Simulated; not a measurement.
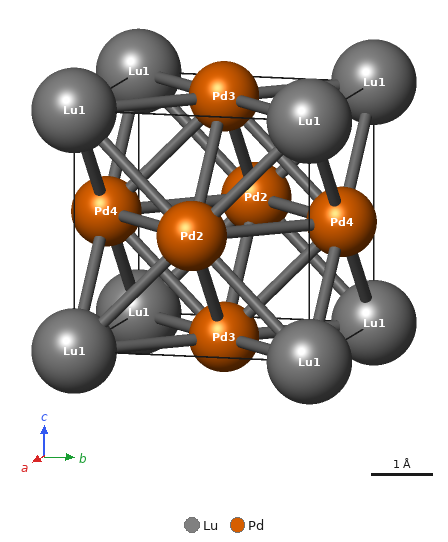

The structure as given in the input (ball-and-stick view of the cell of the calculation, seen slightly off an axis; atoms are numbered from 1 in the order of the input). Near neighbours in the crystal (not all of them lie inside the picture): Lu has 12 Pd at 2.85 Å; Pd has 4 Lu at 2.85 Å and 8 Pd at 2.85 Å.

Run report: LuPd3, single-point calculation

System: LuPd3 (4 atoms in the cell).
Method: DFT PBE, scalar-relativistic, plane waves, PAW, no spin polarisation.

Figures and captions count atoms from 1; the log counts them from 0 in places.

The input:
```yaml
crystal:
  lattice:
    - [4.02899761, 0.0, 0.0]
    - [0.0, 4.02899761, 0.0]
    - [0.0, 0.0, 4.02899761]
  atoms:
    - { symbol: Lu, position: [0.0, 0.0, 0.0] }
    - { symbol: Pd, position: [0.0, 0.5, 0.5] }
    - { symbol: Pd, position: [0.5, 0.5, 0.0] }
    - { symbol: Pd, position: [0.5, 0.0, 0.5] }
basis:
  ecutwfc: 420
  ecutrho_ratio: 4
kpoints:
  mp_grid: { grid: [8, 8, 8] }
hamiltonian:
  xc: pbe
scf:
  occupations: { method: gaussian, width: 0.05 }
output:
  forces: true
  stress: true
  eigenvalues: true
```

Run on 8 threads of Intel Xeon (Granite Rapids), 64 GiB of memory available, shared host.

Run as:
```bash
dft run input.yaml --threads 8 --pin off --max-ram 15360MiB --backend cpu --events-out ev --progress --plain --runs-dir out
```

The program's output:
```
Engine: dft, x86_64-unknown-linux-gnu
Pseudopotentials: kind: paw
Pseudopotential: Lu, paw, valence charge 25, recommended cutoff 420 eV (normal), Lu.paw
Pseudopotential: Pd, paw, valence charge 18, recommended cutoff 420 eV (normal), Pd.paw
Functional definition: PBE
  parameter kappa = 0.804
  parameter beta = 0.06672455060314922
  exchange = pbe_x(kappa = kappa, mu = beta*pi^2/3)
  correlation = pbe_c(beta = beta)
Crystal: 4 atoms, lattice volume = 65.402 Å³
Basis set: ecut = 420 eV, 1309 PW (Γ), exchange–correlation on 54×54×54 points (8 copies of the dense FFT grid, shifted against one another)
Bands: 48, of which v1, the nominal top of the filled ones, is band 40 counted from 1 (39 counted from 0)
Symmetry: 48 space group operations
Space group: Pm-3m (ITA 221), of the structure as read, at distance tolerance 4.0e-5 Å
k-points: 35 of 512
Non-local potential: Lu, projectors of the file, l = 0: 3, l = 1: 2, l = 2: 2, l = 3: 3
Non-local potential: Pd, projectors of the file, l = 0: 2, l = 1: 2, l = 2: 2, l = 3: 1
PAW form: soft (Blöchl's): semilocal exchange-correlation on the pseudo side does not see the compensation charge
PAW one-centre angular grid: Lu, 590 points (default); XC on 64 Gauss nodes
PAW one-centre angular grid: Pd, 590 points (default); XC on 64 Gauss nodes
Initial density: superposition of atomic densities (neutral atoms: chi_scale 0, normalization atom), corrected by the library's trained network
Initial wavefunctions: pseudopotential atomic-orbital guess
Functional: x = pbe(κ = 0.804, μ = 0.2195149727645171), c = pbe(β = 0.06672455060314922)
SCF iter   1: F=—  HF=-35654.442094 eV  |F-HF|=—  |Δ(HF+E_count)|=         —  Δρ=3.23e-3  dr2=5.90e-3  ethr=1.77e-3  ⟨swp⟩=6.9  Hψ=7208  notcnv=0  defer=1
preconditioner: auto → Kerker (q_TF=auto, 2.816 Å⁻¹)  [metal: Δε(μ)=0.015 eV  Ē_g=10.666 eV  σ=0.050 eV  W_gap=0.17  n_scr=26 (ndim 8)  ℏωp=33.4 eV  f_vac=0.000  D(μ)=2.23/eV (n_scr^D=18)]
SCF iter   2: F=—  HF=-35654.437905 eV  |F-HF|=—  |Δ(HF+E_count)|=   4.19e-3  Δρ=1.56e-3  dr2=1.38e-3  ethr=7.47e-6  ⟨swp⟩=3.0  Hψ=4486  notcnv=0  defer=38
SCF iter   3: F=—  HF=-35654.438032 eV  |F-HF|=—  |Δ(HF+E_count)|=   1.27e-4  Δρ=8.59e-4  dr2=3.61e-4  ethr=1.75e-6  ⟨swp⟩=2.7  Hψ=3005  notcnv=0  defer=38
SCF iter   4: F=—  HF=-35654.437731 eV  |F-HF|=—  |Δ(HF+E_count)|=   3.01e-4  Δρ=3.17e-4  dr2=6.91e-5  ethr=4.57e-7  ⟨swp⟩=2.9  Hψ=3284  notcnv=0  defer=38
SCF iter   5: F=—  HF=-35654.437772 eV  |F-HF|=—  |Δ(HF+E_count)|=   4.16e-5  Δρ=9.66e-5  dr2=1.04e-5  ethr=8.74e-8  ⟨swp⟩=2.2  Hψ=2868  notcnv=0  defer=38
SCF iter   6: F=—  HF=-35654.437770 eV  |F-HF|=—  |Δ(HF+E_count)|=   2.49e-6  Δρ=2.87e-5  dr2=1.08e-6  ethr=1.32e-8  ⟨swp⟩=2.0  Hψ=2681  notcnv=0  defer=38
SCF iter   7: F=—  HF=-35654.437770 eV  |F-HF|=—  |Δ(HF+E_count)|=   1.62e-7  Δρ=7.96e-6  dr2=4.82e-8  ethr=1.27e-10  ⟨swp⟩=10.4  Hψ=11102  notcnv=0
SCF iter   8: F=-35654.437769 eV  HF=-35654.437769 eV  |F-HF|=5.28e-9  |Δ(HF+E_count)|=   1.31e-8  Δρ=2.66e-6  dr2=2.96e-9  ethr=6.10e-11  ⟨swp⟩=5.4  Hψ=6982  notcnv=0
SCF 1 converged in 8 iterations: F = -35654.437769 eV  dr2 = 2.96e-9
  greatest PAW one-centre occupation: 0.999 electrons in one spin orbital (limit 2), on the Pd atom at site 3 (counted from 0), in its partial waves of l = 0
SCF converged after 8 iterations
Free energy (F): -35654.437769 eV
Harris-Foulkes:  -35654.437769 eV  (|F-HF|=5.28e-9)
Internal energy: -35654.434995 eV  (E = F + TS)
E sigma→0 (E₀):  -35654.436382 eV
Entropy (-TS):   -0.002774 eV (-0.694 meV/atom)
Fermi energy:    19.438273 eV
--- Per-component energies (eV) ---
  E_band       = -261.811624
  E_kinetic    = 1970.194432
  E_local      = -11209.453158  (includes V_loc(G=0)·N_el)
  E_nonlocal   = 1226.955798
  E_hartree    = 4644.888679
  E_xc         = -728.700944
  E_vxc        = -899.152570  (∫ρ·V_xc dr)
  E_paw        = -18626.876969  (= ΣΔE_a)
  E_vpaw       = -640.137153  (= ΣTr[D̂ρ^β])
  E_aug_tail   = 0.000568  (compensation charges beyond the density's cutoff)
  E_ewald      = -12931.443401
  E_smearing   = -0.002774  (= −TS)
  E_closure    = -0.000000  (closes the sum)
  Σ components = -35654.437769   (vs F -35654.437769, Δ=0.00e0)
--- Forces (eV/Å), atoms counted from 1 ---
  atom   1  Lu     0.00000000    -0.00000000    -0.00000000
  atom   2  Pd     0.00000000    -0.00000000    -0.00000000
  atom   3  Pd     0.00000000     0.00000000     0.00000000
  atom   4  Pd    -0.00000000    -0.00000000    -0.00000000
  max |Σ_I F_I| component: 9.26e-29 eV/Å
--- Stress (GPa, compression-positive) ---
        6.556894       0.000000       0.000000
        0.000000       6.556894       0.000000
        0.000000       0.000000       6.556894
  P = ⅓ Tr σ = 6.5569 GPa (65.569 kbar)
--- Band table (eV; the first three rows and the last of 35) ---
  k-point 0: bands = ["-64.4296", "-64.3954", "-64.3954", "-35.6785", "-30.2570", "-30.2570", "-30.2570", "-30.1795", "-30.1795", "-30.1795", "-30.0141", "-30.0141", "-30.0141", "-6.4225", "-6.4225", "-6.4225", "12.6810", "14.6718", "14.6718", "14.7895", "15.0919", "15.0919", "15.0919", "15.5627", "15.5627", "15.5627", "15.5743", "15.5743", "15.5743", "15.5780", "17.2524", "17.2524", "17.2524", "18.5703", "18.5703", "19.1247", "19.5770", "19.5770", "19.5770", "23.1333", "23.1333", "23.1333", "23.6331", "23.6331", "26.1871", "26.1871", "26.1871", "30.7427"]
  k-point 1: bands = ["-64.4285", "-64.3965", "-64.3954", "-35.6786", "-30.2532", "-30.2532", "-30.2510", "-30.1807", "-30.1807", "-30.1798", "-30.0201", "-30.0168", "-30.0168", "-6.4356", "-6.4240", "-6.4240", "12.8806", "14.7565", "14.7962", "14.8858", "15.1345", "15.1866", "15.1866", "15.5585", "15.5585", "15.5631", "15.5833", "15.5833", "15.5875", "15.5968", "17.1723", "17.3127", "17.3127", "18.4706", "18.5860", "19.0219", "19.2494", "19.2494", "19.5774", "21.9134", "23.1162", "23.1162", "23.5211", "24.2281", "26.1373", "26.2916", "26.2916", "30.0364"]
  k-point 2: bands = ["-64.4253", "-64.3997", "-64.3954", "-35.6791", "-30.2430", "-30.2430", "-30.2351", "-30.1843", "-30.1843", "-30.1805", "-30.0360", "-30.0233", "-30.0233", "-6.4669", "-6.4276", "-6.4276", "13.4483", "14.9518", "15.1315", "15.1368", "15.2329", "15.4084", "15.4084", "15.5496", "15.5496", "15.5726", "15.6402", "15.6665", "15.6665", "15.6737", "16.9520", "17.4496", "17.4496", "18.2039", "18.5364", "18.5364", "18.5890", "18.7599", "19.5781", "20.2413", "22.8145", "22.8145", "23.2378", "24.4034", "26.0247", "26.9050", "26.9050", "29.0150"]
  k-point 34: bands = ["-64.4067", "-64.4067", "-64.4067", "-35.6755", "-30.2801", "-30.2801", "-30.2801", "-30.2255", "-30.1122", "-30.1122", "-30.1122", "-29.9822", "-29.9822", "-6.4685", "-6.4685", "-6.4685", "14.7259", "14.8465", "14.8465", "14.8465", "15.5514", "15.5660", "15.5660", "15.5660", "15.5773", "15.5773", "15.5773", "16.6752", "16.6752", "16.6752", "17.3719", "17.3719", "17.3719", "17.6041", "17.6041", "19.2445", "19.2445", "19.2445", "20.4436", "21.1262", "21.1262", "21.1262", "22.5774", "22.5774", "22.5774", "25.8596", "25.8596", "28.1120"]
```

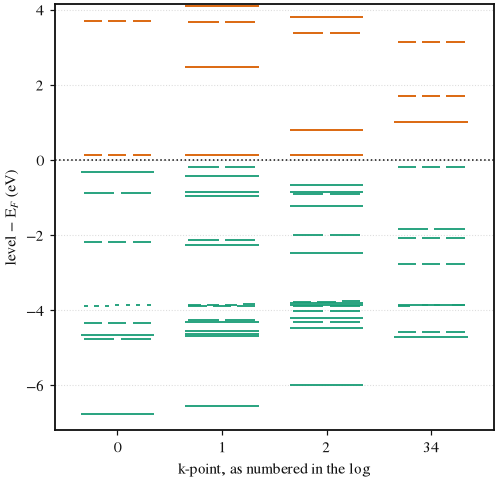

Kohn–Sham levels near the Fermi level (dotted) at the few k-points that the log prints; levels within 0.02 eV of each other stand side by side. The system is metallic on the full mesh.

Summary:

- outcome: converged
- space group (tolerance 0.01 Å): Pm-3m (221)
- electrons treated: 79
- free energy: −35654.4378 eV
- Fermi energy: 19.438 eV
- gap on the k-point mesh: none (metallic)
- pressure: 6.56 GPa
- largest force (length of the vector): under 0.001 eV/Å
- wall time: 0.79 s (CPU time 3.9 s)
- peak memory: 0.52 GiB

Remarks:

The cell is under a pressure of 6.6 GPa at this level, so it is not at its equilibrium volume.
